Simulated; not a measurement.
# CsRe: which structure is lowest, part 2 of 4

Aim: relax 2 candidate structures of CsRe by the same steps and rank them by energy.

DFT PBE, scalar-relativistic, plane waves, PAW. The steps go on from the part before.

## 4. Relaxing cell and atoms (candidate A)

input.yaml

```yaml
crystal:
  lattice:
    - [4.2719881477, 0.0, 0.0]
    - [0.0, 3.1446809844, 0.0]
    - [0.0, 0.0, 10.9123438135]
  atoms:
    - { symbol: Cs, position: [0.75, 0.0, 0.7315579796] }
    - { symbol: Cs, position: [0.25, 0.0, 0.2684420204] }
    - { symbol: Re, position: [0.75, 0.5, 0.0496641713] }
    - { symbol: Re, position: [0.25, 0.5, 0.9503358287] }
basis:
  ecutwfc: 420
kpoints:
  mp_grid: { grid: [12, 14, 4] }
hamiltonian:
  xc: pbe
scf:
  occupations: { method: gaussian, width: 0.1 }
output:
  forces: true
  stress: true
  eigenvalues: true
relax:
  adjacent_minimum: "off"
  f_tol: 0.01
  max_steps: 80
  cell: { stress_tol: 0.05 }
```

Launch:

```bash
dft run input.yaml --threads 1 --pin off --max-ram 2560MiB --backend cpu --events-out ev --progress --plain --runs-dir out
```

The log of the run:

```text
Warning: RAYON_NUM_THREADS=1 ignored (pool sized by the plan → 1); use --threads N
Engine: dft, x86_64-unknown-linux-gnu
Pseudopotentials: kind: paw
Pseudopotential: Cs, paw, valence charge 9, recommended cutoff 420 eV (normal), Cs.paw
Pseudopotential: Re, paw, valence charge 15, recommended cutoff 420 eV (normal), Re.paw
Functional definition: PBE
  parameter kappa = 0.804
  parameter beta = 0.06672455060314922
  exchange = pbe_x(kappa = kappa, mu = beta*pi^2/3)
  correlation = pbe_c(beta = beta)
Crystal: 4 atoms, lattice volume = 146.597 Å³
Basis set: ecut = 420 eV, 2861 PW (Γ), exchange–correlation on 60×48×150 points (8 copies of the dense FFT grid, shifted against one another)
Bands: 29, of which v1, the nominal top of the filled ones, is band 24 counted from 1 (23 counted from 0)
Symmetry: 8 space group operations
Space group: Pmma (ITA 51), of the structure as read, at distance tolerance 5.3e-5 Å
k-points: 168 of 672
Non-local potential: Cs, projectors of the file, l = 0: 3, l = 1: 2, l = 2: 2, l = 3: 2
Non-local potential: Re, projectors of the file, l = 0: 3, l = 1: 2, l = 2: 2, l = 3: 1
PAW form: soft (Blöchl's): semilocal exchange-correlation on the pseudo side does not see the compensation charge
PAW one-centre angular grid: Cs, 194 points (default); XC on 64 Gauss nodes
PAW one-centre angular grid: Re, 590 points (default); XC on 64 Gauss nodes
Initial density: superposition of atomic densities (neutral atoms: chi_scale 0, normalization atom), corrected by the library's trained network
Initial wavefunctions: pseudopotential atomic-orbital guess
Functional: x = pbe(κ = 0.804, μ = 0.2195149727645171), c = pbe(β = 0.06672455060314922)
SCF iter   1: F=—  HF=-33072.272037 eV  |F-HF|=—  |Δ(HF+E_count)|=         —  Δρ=7.93e-3  dr2=6.32e-1  ethr=1.77e-3  ⟨swp⟩=6.2  Hψ=20874  notcnv=0
preconditioner: auto → LDOS  [metal: Δε(μ)=0.009 eV  Ē_g=6.671 eV  σ=0.100 eV  W_gap=0.05  n_scr=22 (ndim 8)  ℏωp=16.2 eV  f_vac=0.173  D(μ)=1.93/eV (n_scr^D=6)  β→1.0]
SCF iter   2: F=—  HF=-33072.266450 eV  |F-HF|=—  |Δ(HF+E_count)|=   5.59e-3  Δρ=7.79e-3  dr2=6.50e-1  ethr=1.32e-3  ⟨swp⟩=2.8  Hψ=7546  notcnv=0  defer=92
SCF iter   3: F=—  HF=-33072.218862 eV  |F-HF|=—  |Δ(HF+E_count)|=   4.76e-2  Δρ=1.55e-3  dr2=3.81e-2  ethr=1.32e-3  ⟨swp⟩=2.0  Hψ=6528  notcnv=0  defer=69
SCF iter   4: F=—  HF=-33072.216753 eV  |F-HF|=—  |Δ(HF+E_count)|=   2.11e-3  Δρ=5.91e-4  dr2=3.36e-3  ethr=7.94e-5  ⟨swp⟩=1.1  Hψ=5172  notcnv=0  defer=67
SCF iter   5: F=—  HF=-33072.216633 eV  |F-HF|=—  |Δ(HF+E_count)|=   1.19e-4  Δρ=1.46e-4  dr2=9.40e-5  ethr=7.00e-6  ⟨swp⟩=1.4  Hψ=4942  notcnv=0  defer=67
SCF iter   6: F=—  HF=-33072.216597 eV  |F-HF|=—  |Δ(HF+E_count)|=   3.66e-5  Δρ=4.51e-5  dr2=1.67e-5  ethr=1.96e-7  ⟨swp⟩=2.0  Hψ=6465  notcnv=0  defer=57
SCF iter   7: F=—  HF=-33072.216600 eV  |F-HF|=—  |Δ(HF+E_count)|=   2.76e-6  Δρ=1.66e-5  dr2=1.13e-6  ethr=3.48e-8  ⟨swp⟩=2.1  Hψ=7031  notcnv=0  defer=57
SCF iter   8: F=—  HF=-33072.216600 eV  |F-HF|=—  |Δ(HF+E_count)|=   1.69e-7  Δρ=6.41e-6  dr2=2.86e-7  ethr=2.34e-9  ⟨swp⟩=2.3  Hψ=7383  notcnv=0  defer=57
SCF iter   9: F=-33072.216600 eV  HF=-33072.216600 eV  |F-HF|=1.98e-9  |Δ(HF+E_count)|=   2.34e-8  Δρ=1.39e-6  dr2=3.32e-9  ethr=2.08e-10  ⟨swp⟩=7.0  Hψ=18635  notcnv=0
SCF 1 converged in 9 iterations: F = -33072.216600 eV  dr2 = 3.32e-9
relax step   1: F+E_penalty+E_count = -33072.21659981 eV  Δ(F+E_penalty+E_count) = +0.000e0 eV  max|allowed force component| = 1.580e-1 eV/Å  Δτ_max = 0.0000 Å  P = +0.054 GPa  Ω = 146.597 Å³  (9 SCF iters, dr2 threshold 1.00e-7 eV, accepted)
Crystal: 4 atoms, lattice volume = 146.441 Å³
Basis set: ecut = 420 eV, 2853 PW (Γ), exchange–correlation on 60×48×150 points (8 copies of the dense FFT grid, shifted against one another)
Initial density: handed on by an earlier stage of this run
Initial wavefunctions: those handed on with the density
iter 1 solved again at ethr=2.43e-4 eV; its pass at ethr=3.10e-3 eV (dr2=1.17e-1 eV) is discarded
SCF iter   1: F=—  HF=-33072.249764 eV  |F-HF|=—  |Δ(HF+E_count)|=         —  Δρ=3.93e-3  dr2=1.16e-1  ethr=2.43e-4  ⟨swp⟩=1.0  Hψ=27014  notcnv=0
preconditioner: auto → LDOS  [metal: Δε(μ)=0.011 eV  Ē_g=6.682 eV  σ=0.100 eV  W_gap=0.06  n_scr=22 (ndim 8)  ℏωp=16.2 eV  f_vac=0.178  D(μ)=3.52/eV (n_scr^D=22)  β→1.0]
SCF iter   2: F=—  HF=-33072.238633 eV  |F-HF|=—  |Δ(HF+E_count)|=   1.11e-2  Δρ=1.84e-3  dr2=4.83e-3  ethr=2.42e-4  ⟨swp⟩=2.2  Hψ=7505  notcnv=0
SCF iter   3: F=—  HF=-33072.238025 eV  |F-HF|=—  |Δ(HF+E_count)|=   6.09e-4  Δρ=7.71e-4  dr2=2.10e-3  ethr=1.01e-5  ⟨swp⟩=2.0  Hψ=8838  notcnv=0
SCF iter   4: F=—  HF=-33072.237608 eV  |F-HF|=—  |Δ(HF+E_count)|=   4.17e-4  Δρ=1.29e-4  dr2=9.67e-5  ethr=4.37e-6  ⟨swp⟩=2.2  Hψ=7420  notcnv=0
SCF iter   5: F=—  HF=-33072.237605 eV  |F-HF|=—  |Δ(HF+E_count)|=   3.24e-6  Δρ=5.21e-5  dr2=1.16e-5  ethr=2.02e-7  ⟨swp⟩=2.1  Hψ=6344  notcnv=0
SCF iter   6: F=—  HF=-33072.237604 eV  |F-HF|=—  |Δ(HF+E_count)|=   2.67e-7  Δρ=1.73e-5  dr2=2.29e-6  ethr=2.43e-8  ⟨swp⟩=2.2  Hψ=6957  notcnv=0
SCF iter   7: F=-33072.237605 eV  HF=-33072.237605 eV  |F-HF|=2.10e-8  |Δ(HF+E_count)|=   2.38e-7  Δρ=8.12e-6  dr2=1.31e-7  ethr=8.33e-10  ⟨swp⟩=4.1  Hψ=20417  notcnv=0
SCF 2 converged in 7 iterations: F = -33072.237605 eV  dr2 = 1.31e-7
relax step   2: F+E_penalty+E_count = -33072.23760467 eV  Δ(F+E_penalty+E_count) = -2.100e-2 eV  max|allowed force component| = 2.897e-1 eV/Å  Δτ_max = 0.0273 Å  P = -0.111 GPa  Ω = 146.441 Å³  energy of the carried Pulay correction = +2.817e-5 eV  (7 SCF iters, dr2 threshold 4.00e-7 eV, accepted)
Crystal: 4 atoms, lattice volume = 145.730 Å³
Basis set: ecut = 420 eV, 2887 PW (Γ), exchange–correlation on 60×48×150 points (8 copies of the dense FFT grid, shifted against one another)
iter 1 solved again at ethr=1.87e-3 eV; its pass at ethr=3.10e-3 eV (dr2=9.00e-1 eV) is discarded
SCF iter   1: F=—  HF=-33072.318167 eV  |F-HF|=—  |Δ(HF+E_count)|=         —  Δρ=6.12e-3  dr2=8.95e-1  ethr=1.87e-3  ⟨swp⟩=1.0  Hψ=26170  notcnv=0
preconditioner: auto → LDOS  [metal: Δε(μ)=0.002 eV  Ē_g=6.755 eV  σ=0.100 eV  W_gap=0.01  n_scr=28 (ndim 8)  ℏωp=16.3 eV  f_vac=0.169  D(μ)=3.89/eV (n_scr^D=22)  β→1.0]
SCF iter   2: F=—  HF=-33072.261501 eV  |F-HF|=—  |Δ(HF+E_count)|=   5.67e-2  Δρ=2.50e-3  dr2=1.48e-2  ethr=1.86e-3  ⟨swp⟩=2.0  Hψ=5709  notcnv=0
SCF iter   3: F=—  HF=-33072.264516 eV  |F-HF|=—  |Δ(HF+E_count)|=   3.01e-3  Δρ=1.61e-3  dr2=3.07e-2  ethr=3.07e-5  ⟨swp⟩=2.1  Hψ=9294  notcnv=0  defer=1
SCF iter   4: F=—  HF=-33072.262330 eV  |F-HF|=—  |Δ(HF+E_count)|=   2.19e-3  Δρ=4.61e-4  dr2=1.24e-3  ethr=3.07e-5  ⟨swp⟩=2.0  Hψ=6317  notcnv=0  defer=1
SCF iter   5: F=—  HF=-33072.262149 eV  |F-HF|=—  |Δ(HF+E_count)|=   1.82e-4  Δρ=1.65e-4  dr2=1.59e-4  ethr=2.58e-6  ⟨swp⟩=2.2  Hψ=7751  notcnv=0  defer=2
SCF iter   6: F=—  HF=-33072.262168 eV  |F-HF|=—  |Δ(HF+E_count)|=   1.90e-5  Δρ=4.82e-5  dr2=6.18e-6  ethr=3.31e-7  ⟨swp⟩=2.7  Hψ=7586  notcnv=0  defer=3
SCF iter   7: F=—  HF=-33072.262170 eV  |F-HF|=—  |Δ(HF+E_count)|=   2.75e-6  Δρ=1.64e-5  dr2=7.38e-7  ethr=1.29e-8  ⟨swp⟩=2.0  Hψ=7311  notcnv=0  defer=3
SCF iter   8: F=-33072.262171 eV  HF=-33072.262171 eV  |F-HF|=9.50e-9  |Δ(HF+E_count)|=   2.45e-7  Δρ=4.43e-6  dr2=6.03e-8  ethr=8.33e-10  ⟨swp⟩=6.5  Hψ=21828  notcnv=0
SCF 3 converged in 8 iterations: F = -33072.262171 eV  dr2 = 6.03e-8
relax step   3: F+E_penalty+E_count = -33072.26217068 eV  Δ(F+E_penalty+E_count) = -2.457e-2 eV  max|allowed force component| = 2.321e-1 eV/Å  Δτ_max = 0.0306 Å  P = +0.680 GPa  Ω = 145.730 Å³  energy of the carried Pulay correction = +1.573e-4 eV  (8 SCF iters, dr2 threshold 4.00e-7 eV, accepted)
[... 13 lines left out ...]
relax step   4: F+E_penalty+E_count = -33072.25730897 eV  Δ(F+E_penalty+E_count) = +4.862e-3 eV  max|allowed force component| = 2.303e-1 eV/Å  Δτ_max = 0.1531 Å  P = -0.662 GPa  Ω = 146.358 Å³  energy of the carried Pulay correction = +4.327e-5 eV  (9 SCF iters, dr2 threshold 4.00e-7 eV, rejected (line search))
[... 16 lines left out ...]
relax step   5: F+E_penalty+E_count = -33072.27448674 eV  Δ(F+E_penalty+E_count) = -1.232e-2 eV  max|allowed force component| = 1.025e-1 eV/Å  Δτ_max = 0.0431 Å  P = +0.007 GPa  Ω = 146.877 Å³  energy of the carried Pulay correction = -5.069e-5 eV  (11 SCF iters, accepted)
[... 12 lines left out ...]
relax step   6: F+E_penalty+E_count = -33072.26837486 eV  Δ(F+E_penalty+E_count) = +6.112e-3 eV  max|allowed force component| = 3.748e-1 eV/Å  Δτ_max = 0.0195 Å  P = -0.095 GPa  Ω = 147.109 Å³  energy of the carried Pulay correction = -9.246e-5 eV  (7 SCF iters, dr2 threshold 4.00e-7 eV, rejected (line search))
[... 17 lines left out ...]
relax step   7: F+E_penalty+E_count = -33072.27752418 eV  Δ(F+E_penalty+E_count) = -3.037e-3 eV  max|allowed force component| = 1.851e-2 eV/Å  Δτ_max = 0.0068 Å  P = +0.013 GPa  Ω = 147.585 Å³  energy of the carried Pulay correction = -1.783e-4 eV  (11 SCF iters, accepted)
[... 11 lines left out ...]
relax step   8: F+E_penalty+E_count = -33072.27765371 eV  Δ(F+E_penalty+E_count) = -1.295e-4 eV  max|allowed force component| = 1.855e-2 eV/Å  Δτ_max = 0.0085 Å  P = -0.002 GPa  Ω = 148.110 Å³  energy of the carried Pulay correction = -2.725e-4 eV  (7 SCF iters, dr2 threshold 2.14e-8 eV, accepted)
[... 10 lines left out ...]
relax step   9: F+E_penalty+E_count = -33072.27767974 eV  Δ(F+E_penalty+E_count) = -2.602e-5 eV  max|allowed force component| = 4.019e-3 eV/Å  Δτ_max = 0.0083 Å  P = +0.012 GPa  Ω = 148.447 Å³  energy of the carried Pulay correction = -3.328e-4 eV  (6 SCF iters, dr2 threshold 2.15e-8 eV, accepted)
Basis set: ecut = 420 eV, 2917 PW (Γ), exchange–correlation on 54×48×160 points (8 copies of the dense FFT grid, shifted against one another)
Initial wavefunctions: pseudopotential atomic-orbital guess (no wavefunctions were taken with the density)
iter 1 solved again at ethr=5.00e-6 eV; its pass at ethr=3.10e-3 eV (dr2=2.40e-3 eV) is discarded
SCF iter   1: F=—  HF=-33072.278262 eV  |F-HF|=—  |Δ(HF+E_count)|=         —  Δρ=1.29e-4  dr2=2.73e-6  ethr=5.00e-6  ⟨swp⟩=2.8  Hψ=31959  notcnv=0
eigensolver tolerance schedule: the retry pair's looser diagonalisation over-reported the residual by 877.28 of it (diagonalisation noise at an unbounded share of the residual, at the tolerance the schedule requests for it); recorded, not acted on — ethr = c·dr2/N_el stays at c = 1.0e-1
preconditioner: auto → LDOS  [metal: Δε(μ)=0.003 eV  Ē_g=6.803 eV  σ=0.100 eV  W_gap=0.01  n_scr=28 (ndim 8)  ℏωp=16.1 eV  f_vac=0.158  D(μ)=3.45/eV (n_scr^D=22)  β→1.0]
SCF iter   2: F=—  HF=-33072.278248 eV  |F-HF|=—  |Δ(HF+E_count)|=   1.40e-5  Δρ=1.66e-5  dr2=2.06e-7  ethr=5.70e-9  ⟨swp⟩=2.3  Hψ=9069  notcnv=0
SCF iter   3: F=—  HF=-33072.278248 eV  |F-HF|=—  |Δ(HF+E_count)|=   6.28e-8  Δρ=3.72e-6  dr2=1.44e-8  ethr=4.28e-10  ⟨swp⟩=2.0  Hψ=8897  notcnv=0
SCF iter   4: F=—  HF=-33072.278248 eV  |F-HF|=—  |Δ(HF+E_count)|=   4.11e-9  Δρ=4.92e-7  dr2=5.70e-10  ethr=3.00e-11  ⟨swp⟩=2.0  Hψ=8571  notcnv=0
SCF iter   5: F=—  HF=-33072.278248 eV  |F-HF|=—  |Δ(HF+E_count)|=  1.24e-10  Δρ=2.65e-7  dr2=2.60e-10  ethr=1.00e-12  ⟨swp⟩=5.9  Hψ=20606  notcnv=0
SCF iter   6: F=—  HF=-33072.278248 eV  |F-HF|=—  |Δ(HF+E_count)|=  3.64e-11  Δρ=8.69e-8  dr2=7.53e-11  ethr=1.00e-12  ⟨swp⟩=2.0  Hψ=6212  notcnv=0
SCF iter   7: F=-33072.278248 eV  HF=-33072.278248 eV  |F-HF|=7.28e-12  |Δ(HF+E_count)|=  7.28e-12  Δρ=3.15e-8  dr2=6.51e-12  ethr=1.00e-12  ⟨swp⟩=3.7  Hψ=13901  notcnv=0
SCF 10 converged in 7 iterations: F = -33072.278248 eV  dr2 = 6.51e-12
relax step  10: F+E_penalty+E_count = -33072.27824813 eV  Δ(F+E_penalty+E_count) = -5.684e-4 eV  max|allowed force component| = 3.467e-3 eV/Å  Δτ_max = 0.0000 Å  P = +0.015 GPa  Ω = 148.447 Å³  stress off target by 2.63e-2 GPa  SCF on the basis re-selected at this cell (its energy is not comparable with the rows above)  (7 SCF iters)
basis re-selected at this cell: Δ(F+E_penalty+E_count) = -5.684e-4 eV, ΔP = +0.003 GPa vs the last step (what re-selecting the basis moved, of the pressure what is left beyond the Pulay correction that the steps carried, after the strain that the cell walked since its last selection, with what the two solves' SCF thresholds leave and, on support functions, any second-order correction that the steps lacked; it is no measure of the basis error at this ecutwfc). The dense FFT grid was sized anew with the basis: this SCF ran on 27×24×80 points, the steps before it on 30×24×75, so part of this shift can come from that change (see relax.cell in the input reference). This SCF's stress stands 2.63e-2 GPa from its target on what of the cell is left free (relax.cell.stress_tol is 5.00e-2 GPa) and its largest allowed force component is 3.47e-3 eV/Å (relax.f_tol is 1.00e-2 eV/Å): within both
SCF converged after 7 iterations
Free energy (F): -33072.278248 eV
Harris-Foulkes:  -33072.278248 eV  (|F-HF|=7.28e-12)
Internal energy: -33072.260995 eV  (E = F + TS)
E sigma→0 (E₀):  -33072.269622 eV
Entropy (-TS):   -0.017253 eV (-4.313 meV/atom)
Fermi energy:    9.169650 eV
--- Per-component energies (eV) ---
  E_band       = -627.687939
  E_kinetic    = 1360.608507
  E_local      = -8243.177383  (includes V_loc(G=0)·N_el)
  E_nonlocal   = 167.649218
  E_hartree    = 3636.165146
  E_xc         = -1150.936993
  E_vxc        = -854.104271  (∫ρ·V_xc dr)
  E_paw        = -27453.840675  (= ΣΔE_a)
  E_vpaw       = -330.994349  (= ΣTr[D̂ρ^β])
  E_aug_tail   = -0.000154  (compensation charges beyond the density's cutoff)
  E_ewald      = -1388.728661
  E_smearing   = -0.017253  (= −TS)
  E_closure    = -0.000000  (closes the sum)
  Σ components = -33072.278248   (vs F -33072.278248, Δ=0.00e0)
--- Forces (eV/Å), atoms counted from 1 ---
  atom   1  Cs     0.00000000     0.00000000     0.00078639
  atom   2  Cs    -0.00000000    -0.00000000    -0.00078639
  atom   3  Re    -0.00000000    -0.00000000     0.00346708
  atom   4  Re     0.00000000     0.00000000    -0.00346708
  max |Σ_I F_I| component: 0.00e0 eV/Å
--- Stress (GPa, compression-positive) ---
        0.010665      -0.000000       0.000000
       -0.000000       0.008819      -0.000000
        0.000000      -0.000000       0.026300
  P = ⅓ Tr σ = 0.0153 GPa (0.153 kbar)
--- Band table (eV; the first three rows and the last of 168) ---
  k-point 0: bands = ["-70.5487", "-70.2922", "-33.3633", "-32.5388", "-32.3312", "-32.0592", "-32.0365", "-31.6367", "-14.5366", "-14.5335", "-1.5065", "-1.3465", "-0.7902", "-0.7853", "0.9068", "0.9072", "3.5628", "5.7977", "6.0237", "6.8642", "7.3851", "7.7093", "7.9904", "8.7682", "9.3023", "9.3508", "9.7734", "9.9758", "11.0481"]
  k-point 1: bands = ["-70.5487", "-70.2922", "-33.3633", "-32.5388", "-32.3312", "-32.0592", "-32.0365", "-31.6367", "-14.5362", "-14.5339", "-1.4853", "-1.3699", "-0.7898", "-0.7856", "0.9057", "0.9083", "3.5806", "5.7941", "6.0247", "6.8644", "7.2367", "7.7093", "8.1457", "8.6185", "9.3023", "9.5713", "9.7688", "9.9756", "11.0592"]
  k-point 2: bands = ["-70.5487", "-70.2922", "-33.3633", "-32.5388", "-32.3312", "-32.0592", "-32.0365", "-31.6367", "-14.5353", "-14.5348", "-1.4449", "-1.4124", "-0.7894", "-0.7861", "0.9052", "0.9088", "3.5987", "5.7903", "6.0257", "6.8647", "7.1231", "7.7093", "8.3520", "8.4192", "9.3023", "9.7643", "9.7691", "9.9755", "11.0720"]
  k-point 167: bands = ["-70.4172", "-70.4172", "-33.0246", "-33.0246", "-32.3070", "-32.3070", "-31.7466", "-31.7466", "-13.6917", "-13.6917", "-3.0394", "-3.0394", "-1.0977", "-1.0977", "-0.4551", "-0.4551", "5.7488", "5.7488", "5.7960", "5.7960", "7.3551", "7.3551", "8.9529", "8.9529", "9.6146", "9.6146", "10.6063", "10.6063", "12.6109"]
--- Relaxed structure (9 steps of the walk, 7 accepted, 1 SCFs on fresh bases) ---
  F+E_penalty+E_count = -33072.27824813 eV   max|allowed force component| = 3.467e-3 eV/Å   (the final SCF, on the basis selected at the relaxed cell)
  cell:  # Å, volume = 148.4475 Å³
    - [3.994276149358933, 0.0, 0.0]
    - [0.0, 3.20940210648225, 0.0]
    - [0.0, 0.0, 11.580053050028663]
  atoms:
    - { symbol: Cs, position: [0.75, -1.1483259076643868e-35, 0.726048221135601] }
    - { symbol: Cs, position: [0.24999999999999997, 3.827753025547956e-36, 0.2739517788643989] }
    - { symbol: Re, position: [0.75, 0.5, 0.05352702819855386] }
    - { symbol: Re, position: [0.24999999999999997, 0.5, 0.9464729718014461] }
```

Run time: 3.8 min. Hardware: 1 thread of Intel Xeon 6975P-C (Granite Rapids), shared host; peak memory 0.85 GiB.

Step by step:

```
step  energy from step 1 (eV/cell)  largest force component (eV/Å)  pressure (GPa)  volume (Å³)
   1                        0.0000                          0.1580            0.05       146.60
   2                       -0.0210                          0.2897           -0.11       146.44
   3                       -0.0456                          0.2321            0.68       145.73
   4                       -0.0407                          0.2303           -0.66       146.36
   5                       -0.0579                          0.1025            0.01       146.88
   6                       -0.0518                          0.3748           -0.10       147.11
   7                       -0.0609                          0.0185            0.01       147.59
   8                       -0.0611                          0.0185            0.00       148.11
   9                       -0.0611                          0.0040            0.01       148.45
  10                       -0.0616                          0.0035            0.02       148.45
```

Step 1 is the start. Step 10 repeats the geometry before it on a plane-wave basis chosen anew for that cell, so its energy need not be comparable with the rows above. Steps 4, 6 were tried and not accepted.

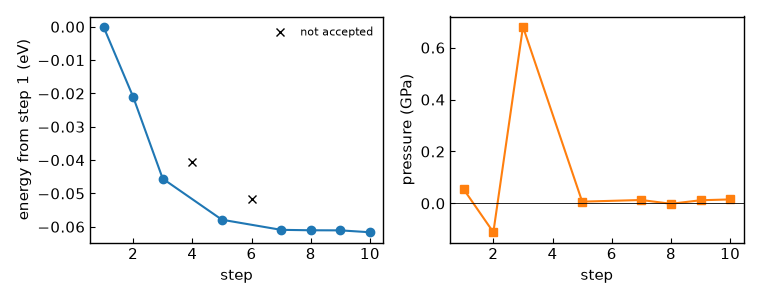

Energy and pressure along the relaxation.

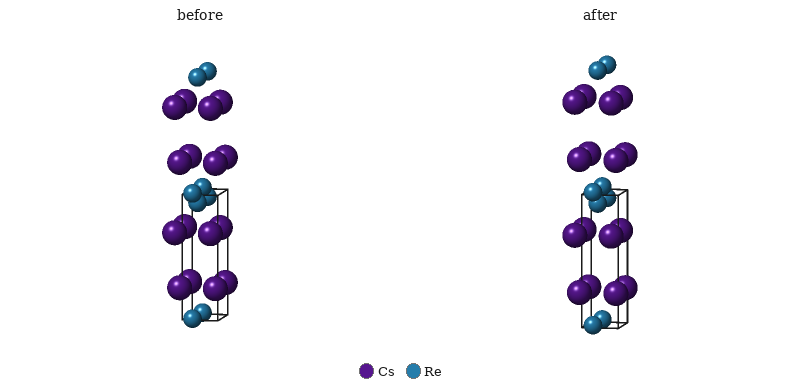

The structure before (left) and after (right) the relaxation, drawn at the same scale.

|  | before | after | change |
| --- | --- | --- | --- |
| a (Å) | 4.272 | 3.994 | -6.5 % |
| b (Å) | 3.145 | 3.209 | +2.1 % |
| c (Å) | 10.912 | 11.580 | +6.1 % |
| volume (Å³/atom) | 36.65 | 37.11 | +1.3 % |
| shortest distance (Å) | 2.395 | 2.351 | -1.9 % |
| space group (0.01 Å) | Pmma | Pmma | same |

Forces and stress were held to the start's 8 operations: a distortion of lower symmetry was not tested.

## 5. Changed: occupations.method methfessel_paxton

input.yaml

```yaml
crystal:
  lattice:
    - [3.9942761494, 0.0, 0.0]
    - [0.0, 3.2094021065, 0.0]
    - [0.0, 0.0, 11.58005305]
  atoms:
    - { symbol: Cs, position: [0.75, 0.0, 0.7260482211] }
    - { symbol: Cs, position: [0.25, 0.0, 0.2739517789] }
    - { symbol: Re, position: [0.75, 0.5, 0.0535270282] }
    - { symbol: Re, position: [0.25, 0.5, 0.9464729718] }
basis:
  ecutwfc: 420
kpoints:
  mp_grid: { grid: [12, 14, 4] }
hamiltonian:
  xc: pbe
scf:
  occupations: { method: methfessel_paxton, width: 0.1 }
output:
  forces: true
  eigenvalues: true
  stress: true
```

Launch:

```bash
dft run input.yaml --threads 1 --pin off --max-ram 2560MiB --backend cpu --events-out ev --progress --plain --runs-dir out
```

The log of the run (excerpt; [...] marks lines left out):

```text
Warning: RAYON_NUM_THREADS=1 ignored (pool sized by the plan → 1); use --threads N
[...]
Pseudopotentials: kind: paw
Pseudopotential: Cs, paw, valence charge 9, recommended cutoff 420 eV (normal), Cs.paw
Pseudopotential: Re, paw, valence charge 15, recommended cutoff 420 eV (normal), Re.paw
Functional definition: PBE
[...]
Crystal: 4 atoms, lattice volume = 148.447 Å³
[...]
--- Forces (eV/Å), atoms counted from 1 ---
  atom   1  Cs     0.00000000     0.00000000     0.00147619
  atom   2  Cs     0.00000000     0.00000000    -0.00147619
  atom   3  Re     0.00000000     0.00000000     0.00573277
  atom   4  Re     0.00000000     0.00000000    -0.00573277
[...]
--- Stress (GPa, compression-positive) ---
       -0.006954       0.000000       0.000000
        0.000000       0.000496       0.000000
        0.000000       0.000000       0.013632
  P = ⅓ Tr σ = 0.0024 GPa (0.024 kbar)
--- Band table (eV; the first three rows and the last of 168) ---
[...]
```

It took 25 s on 1 thread of Intel Xeon 6975P-C (Granite Rapids), shared host; peak memory 0.8 GiB.

```
    run     ending       energy change  pressure (GPa)  gap (eV)  force (eV/Å)  cycles     time
 step 4  converged                   0             0.0      0.00          0.00       -  3.8 min
variant  converged  0.0 meV/atom (σ→0)             0.0      0.00          0.01       8     25 s
```

Changing the smearing leaves the energy as it was (0.0 meV/atom).

## 6. Candidate B: caesium chloride type (Pm-3m, No. 221)

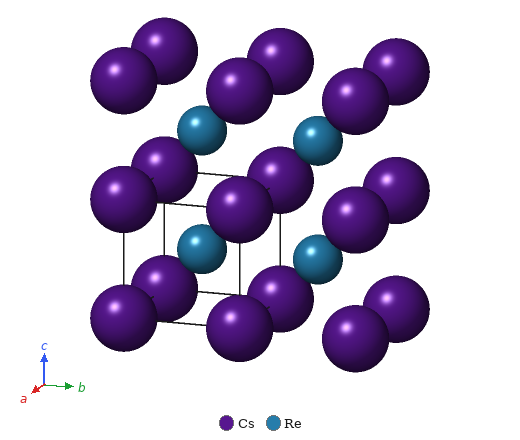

The start of candidate B, seen slightly off an axis (caesium purple, rhenium blue); 1×2×2 cells, with atoms on the faces drawn twice.

```
Cs Re
1.0
     3.94553    0.00000    0.00000
     0.00000    3.94553    0.00000
     0.00000    0.00000    3.94553
Cs Re
1 1
Direct
  0.00000 0.00000 0.00000
  0.50000 0.50000 0.50000
```

(Continued in part 3 of 4.)
